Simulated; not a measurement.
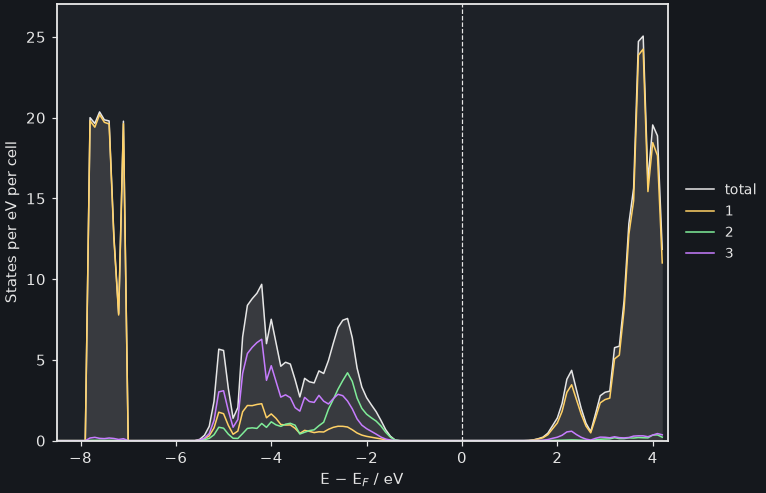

Density of states. Energies are counted from the Fermi level. The partial curves are projected on Löwdin-orthogonalised atomic shells.

System: Gd₂SO₂, space group P-3m1 (No. 164), 5 atoms in the cell, Ce2O2S type.

Computed with an electronic-structure code: DFT PBE+U, spin-orbit coupling, plane waves, PAW, Ueff = 6 eV on Gd f, 6×6×4 k mesh, Gaussian smearing of 0.05 eV.

Assign each number in the legend. The candidates: Gd, O, S.

Answer. 1 is Gd; 2 is S; 3 is O.

Is there a gap at the Fermi level, and how wide?

Answer. There is a gap; over the k points computed it is 2.66 eV.

The run is magnetic, with a net spin moment of 13.9 μB a cell, so time reversal doesn't pair the spinor levels.

Run time: a run of the PBE+U single point with spin-orbit coupling behind this needed 48 s (wall time) on 4 threads of Arm Neoverse V2. Shared host; development build.
